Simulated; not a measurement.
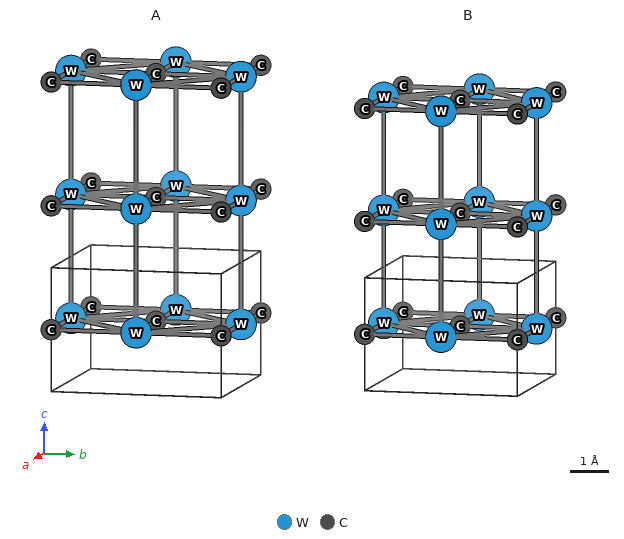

Two geometries of solid WC (a generated structure, set up in Cmmm) (coarse preliminary run), drawn at one scale. One is the start of a relaxation, the other its converged end. Style: ball-and-stick. Shown: the conventional cell (2 times the calculation's cell), repeated 1 × 1 × 3 with one cell outlined, slightly off an axis. Lengths and directions refer to the drawn axes.

Theory: DFT PBE, scalar-relativistic, plane waves, PAW. Set-up: plane-wave cutoff 420 eV; k-point mesh 6 × 6 × 6; occupations gaussian; smearing width 0.1 eV; no spin polarisation; cell and atoms relaxed; force threshold 0.04 eV/Å; at most 70 steps.

**Which of the two is the end point?**

Structure B is the relaxed one. No atom moves by more than 0.005 Å relative to the cell. The drawn cell changes as follows: a 4.319 → 4.161 Å (−3.7 %), b 4.628 → 4.161 Å (−10.1 %), c 3.306 → 3.014 Å (−8.8 %); the volume changes by −21.0 %. Some distances before and after: W–W 3.306 → 3.014 Å, C–W 2.314 → 2.081 Å, W–W 3.165 → 2.943 Å, C–W 2.160 → 2.081 Å. The space group (tolerance 0.01 Å) goes from Cmmm (No. 65) to P4/mmm (No. 123). Over 4 accepted moves (6 points after the start) the energy falls by 1.011 eV per cell of the calculation. All forces vanish by symmetry, so only the cell relaxes. The pressure goes from −35.65 to 0.02 GPa. At 2 points the geometry stayed and the basis and grid were re-selected for the new cell (energy shift of 3.9 meV per cell of the calculation at most each time).

Timing: the PBE cell relaxation behind this (2 atoms in its input) needed 6.8 s on one thread of Intel Xeon Platinum 8488C (Sapphire Rapids), with a peak memory of 0.38 GiB. Command: `dft run input.yaml --threads 1 --pin off --max-ram 2560MiB --backend cpu --events-out ev --progress --plain --runs-dir out`. The host was shared, so the time is rough. The program was a development build.
